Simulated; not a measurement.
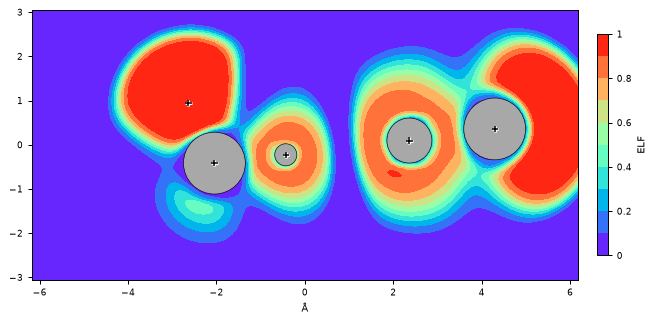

The ELF on a plane through atoms (crosses mark nuclei in the plane; grey discs cover the cores).

These are results of RKS PBE0-D4/def2-TZVPP, not measurements.

Candidates:
A. CH5GaOS
B. CH8BNSi
C. ClFH3Si2 (charge +1)

> Which candidate gave the map?

Candidate C: ClFH3Si2 on the plane of atoms F1, Si3 and H5, which holds F, Si, Cl and H. Si–F (1.63 Å): the ELF peaks at about 0.85 in the valence shell of F, 0.6 Å from its nucleus, and is about 0.50 at the midpoint. Si–Cl (1.95 Å): the ELF peaks at about 0.85 between the atoms (a short, strongly polar bond).

Time and hardware: 3 timed runs behind this (PBE0-D4/def2-TZVPP) took 3.5 to 9.6 s of wall time each, on 2 to 4 threads of AMD EPYC or Arm Neoverse V1. Shared hosts; development build.
